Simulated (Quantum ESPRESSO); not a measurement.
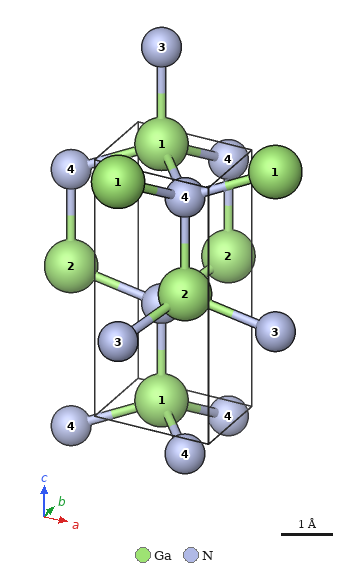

This is the input geometry for a relaxation of a crystal of GaN (a generated structure, set up in P6_3mc). A ball-and-stick model of the cell of the calculation, seen slightly off an axis.

The run lets cell and atoms move.

Method: Kohn-Sham DFT of a periodic cell, PBE, PseudoDojo 0.4.1 SR PBE standard (Quantum ESPRESSO 7.5).

The input:
```
&CONTROL
  calculation = 'vc-relax'
  prefix = 'pwscf'
  outdir = './tmp'
  pseudo_dir = './pseudo'
  tprnfor = .true.
  tstress = .true.
  disk_io = 'low'
  nstep = 40
  forc_conv_thr = 0.0004
  etot_conv_thr = 1d-05
/
&SYSTEM
  ibrav = 0
  nat = 4
  ntyp = 2
  ecutwfc = 84
  nbnd = 26
  occupations = 'smearing'
  smearing = 'fd'
  degauss = 0.00367493
/
&ELECTRONS
  conv_thr = 8d-10
  electron_maxstep = 120
  mixing_beta = 0.5
/
&IONS
  ion_dynamics = 'bfgs'
/
&CELL
  cell_dynamics = 'bfgs'
  press = 0
  press_conv_thr = 0.3
/
ATOMIC_SPECIES
Ga    69.7230 Ga.upf
N     14.0070 N.upf
CELL_PARAMETERS angstrom
   3.1900000000    0.0000000000    0.0000000000
  -1.5950000000    2.7626210381    0.0000000000
   0.0000000000    0.0000000000    5.1890000000
ATOMIC_POSITIONS crystal
Ga     0.3333333333    0.6666666667    0.0000000000
Ga     0.6666666667    0.3333333333    0.5000000000
N      0.3333333333    0.6666666667    0.3770000000
N      0.6666666667    0.3333333333    0.8770000000
K_POINTS automatic
6 6 4 0 0 0
```

Command:
```bash
OMP_NUM_THREADS=1 mpirun -n 4 pw.x -nk 2 -in pw.in > pw.out
```

Q: Where does the relaxation end?

A: The atoms keep their places relative to the cell (all moves are under 0.005 Å). The drawn cell changes as follows: a = b 3.190 → 3.220 Å (+0.9 %), c 5.189 → 5.242 Å (+1.0 %); the volume changes by +2.9 %. Near-neighbour distances that change, for instance: Ga1–N3 1.956 → 1.976 Å, Ga1–N4 1.949 → 1.968 Å. The space group stays P6_3mc (No. 186). Over 3 geometry steps the energy falls by 5.4 meV per atom. The largest force component goes from 0.0064 to 0.0036 eV/Å. The pressure goes from 5.30 to −0.01 GPa. Cost: 57 s on 4 threads of Intel(R) Xeon(R) Platinum 8375C CPU @ 2.90GHz (Ice Lake), on a shared host, peak memory 0.28 GiB.

History of the run:

```json
{"step": "0", "E − E(0), meV/atom": "0.00", "largest force component, eV/Å": "0.0064", "pressure, GPa": "5.30", "volume, Å³/atom": "11.432"}
{"step": "1", "E − E(0), meV/atom": "-5.34", "largest force component, eV/Å": "0.0042", "pressure, GPa": "0.32", "volume, Å³/atom": "11.744"}
{"step": "2", "E − E(0), meV/atom": "-5.36", "largest force component, eV/Å": "0.0046", "pressure, GPa": "0.01", "volume, Å³/atom": "11.764"}
{"step": "3", "E − E(0), meV/atom": "-5.36", "largest force component, eV/Å": "0.0036", "pressure, GPa": "-0.01", "volume, Å³/atom": "11.765"}
```

The end point in the same view:

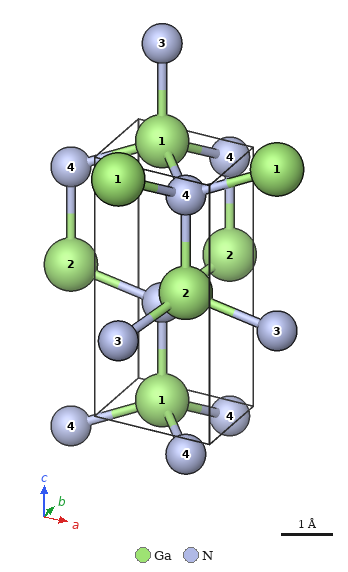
